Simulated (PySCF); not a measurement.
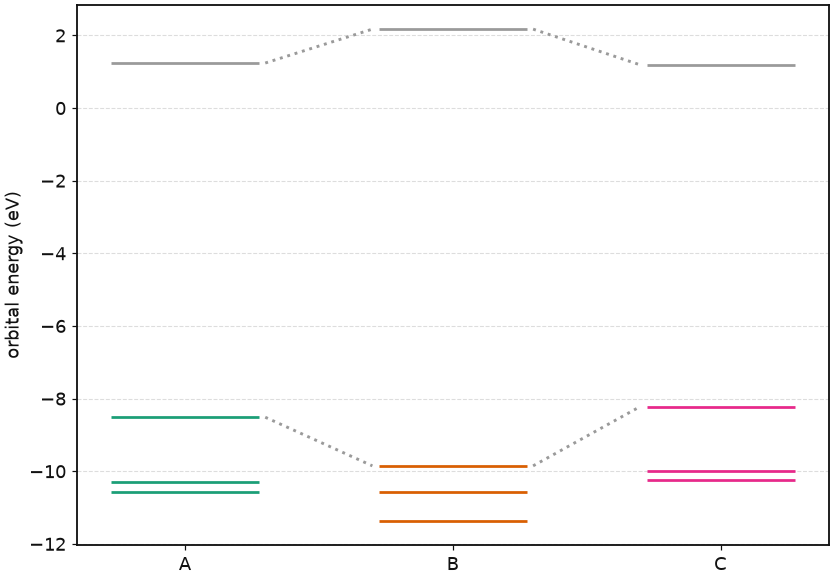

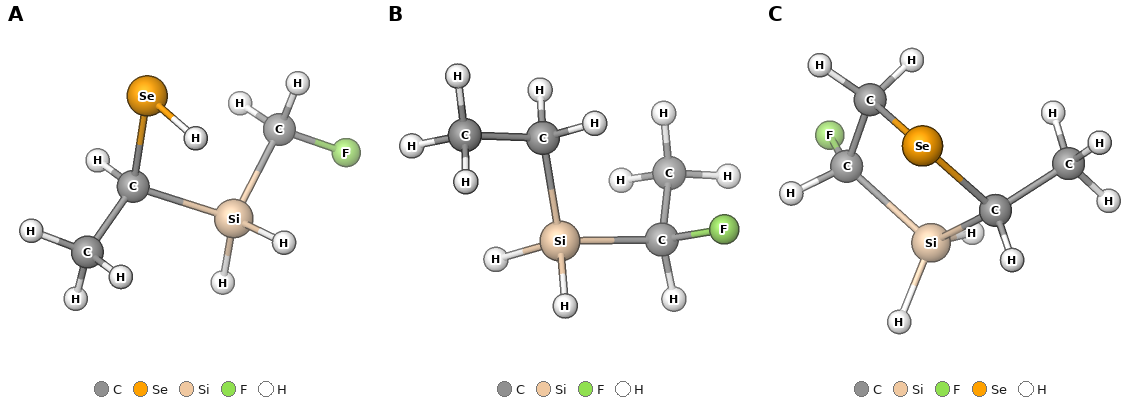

Related molecules: A is C₃H₉FSeSi, SMILES C[C@@H]([SeH])[SiH2]CF; B is C₄H₁₁FSi, SMILES CC[SiH2][C@@H](C)F; C is C₄H₉FSeSi, SMILES C[C@@H]1[SiH2][C@H](F)C[Se]1. Frontier orbital energies, ωB97X-D/def2-SVPD, PySCF 2.14.0, at a GFN2-xTB geometry (no frequency check); drawn are at most three filled levels and, in grey, the LUMO with any level within 0.03 eV of it; dotted lines join the HOMOs and the LUMOs.

### What does the change do to the frontier levels?

From A to B the HOMO falls by 1.34 eV and the LUMO rises by 0.93 eV, so the separation goes from 9.75 to 12.02 eV. From A to C the HOMO rises by 0.29 eV and the LUMO falls by 0.05 eV, so the separation goes from 9.75 to 9.41 eV.

Limits of at least one run: empty levels above zero depend strongly on the basis; one conformer of a flexible molecule; spin-orbit coupling is left out, and with Se it can shift these levels and split any degenerate set; the tight-binding geometry is rougher than a DFT one and adds to the error.

Run times: 3 timed runs behind this (TDDFT wB97X-D/def2-SVPD; inputs of 15 to 17 atoms) took 93 s to 2.1 min of wall time each, on one thread of Arm Neoverse N1. The hosts were shared, so the times are rough.
